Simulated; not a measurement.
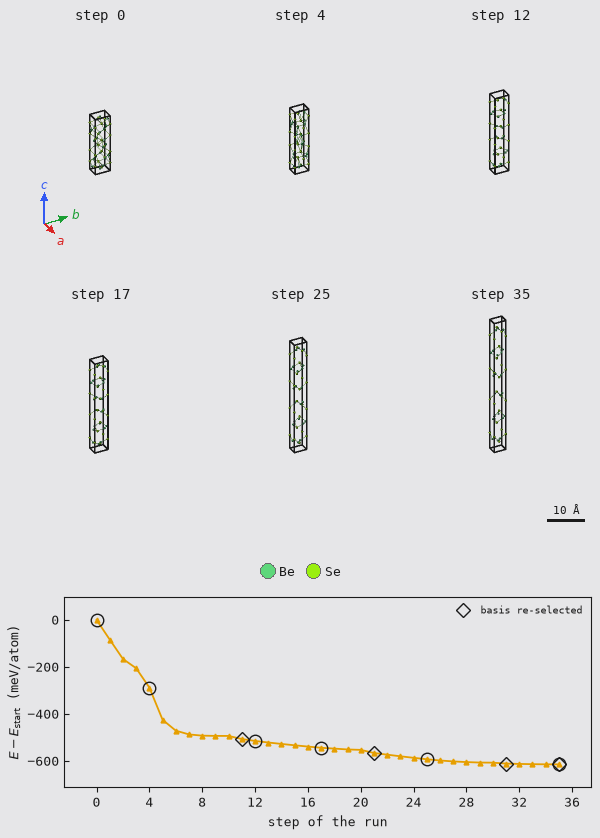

Frames of a relaxation of a crystal of Be3Se2 (built on the corundum_167 type) (coarse preliminary run), marked on the history of the run. The picture is a ball-and-stick view of the conventional cell (3 times the calculation's cell), seen slightly off an axis. Lengths and directions refer to the drawn axes.

Case: corundum type (R-3c, No. 167).

These are results of an electronic-structure code, DFT PBE, scalar-relativistic, plane waves, PAW, not measurements.

Input file:
```yaml
crystal:
  lattice:
    - [2.893266823, 1.6704283791, 5.2661801015]
    - [-2.893266823, 1.6704283791, 5.2661801015]
    - [0.0, -3.3408567582, 5.2661801015]
  atoms:
    - { symbol: Be, position: [0.05625, 0.44375, 0.75] }
    - { symbol: Be, position: [0.75, 0.05625, 0.44375] }
    - { symbol: Be, position: [0.44375, 0.75, 0.05625] }
    - { symbol: Be, position: [0.94375, 0.55625, 0.25] }
    - { symbol: Be, position: [0.25, 0.94375, 0.55625] }
    - { symbol: Be, position: [0.55625, 0.25, 0.94375] }
    - { symbol: Se, position: [0.85218, 0.85218, 0.85218] }
    - { symbol: Se, position: [0.64782, 0.64782, 0.64782] }
    - { symbol: Se, position: [0.14782, 0.14782, 0.14782] }
    - { symbol: Se, position: [0.35218, 0.35218, 0.35218] }
basis:
  ecutwfc: 420
kpoints:
  mp_grid: { grid: [6, 6, 6] }
hamiltonian:
  xc: pbe
scf:
  occupations: { method: gaussian, width: 0.1 }
  lower_state_search: "off"
output:
  forces: true
  stress: true
  eigenvalues: true
relax:
  adjacent_minimum: "off"
  f_tol: 0.04
  max_steps: 70
  cell: { stress_tol: 0.4 }
```

Command:
```bash
dft run input.yaml --threads 1 --pin off --max-ram 2560MiB --backend cpu --events-out ev --progress --plain --runs-dir out
```

Q: Describe the path.

A: Over 31 accepted moves (35 points after the start) the energy falls by 614 meV per atom. Largest force component: 1.1 eV/Å at the start, 0.0055 eV/Å at the end. The pressure goes from 3.93 to 0.09 GPa. At 4 points the geometry stayed and the basis and grid were re-selected for the new cell (energy shift of 13.2 meV per atom at most each time). The largest moves relative to the cell, 1.02 Å, are those of Se7, Se8, Se9 and Se10. Se9 goes along −c. Largest moves by element: Se 1.02 Å, Be 0.16 Å. The volume changes by +48.0 %, with a = b 5.787 → 4.591 Å (−20.7 %), c 15.799 → 37.138 Å (+135.1 %). Near-neighbour distances that change, for instance: Se7–Se8 3.229 → 9.631 Å, Be1–Se7 2.397 → 4.974 Å, Be1–Se10 2.255 → 2.180 Å. Near contacts open: Be1–Se7 (2.40 → 4.97 Å), Be1–Se8 (2.40 → 4.97 Å), Be2–Se7 (2.40 → 4.97 Å), Be2–Se8 (2.40 → 4.97 Å). Bond angles that change, for instance: Be1–Se10–Be2 101.2° → 84.5°. The space group stays R-3c (No. 167). Energy changes below include the shifts from bases selected anew. From step 0 to 4: Se atoms move most (0.73 Å), volume −2.9 %, energy −288 meV per atom. From step 4 to 12: Be atoms move most (0.17 Å), volume +23.7 %, energy −227 meV per atom. From step 12 to 17: Se atoms move most (0.25 Å), volume +8.1 %, energy −29.1 meV per atom. From step 17 to 25: Se atoms move most (0.18 Å), volume +3.1 %, energy −48.8 meV per atom. From step 25 to 35: Se atoms move most (0.13 Å), volume +10.6 %, energy −21.6 meV per atom.

Timing: the PBE cell relaxation behind this (10 atoms in its input) needed 5.7 min of wall time on one thread of Intel Xeon 6975P-C (Granite Rapids), with a peak memory of 1.1 GiB. The host was shared with other jobs. The program was a development build.
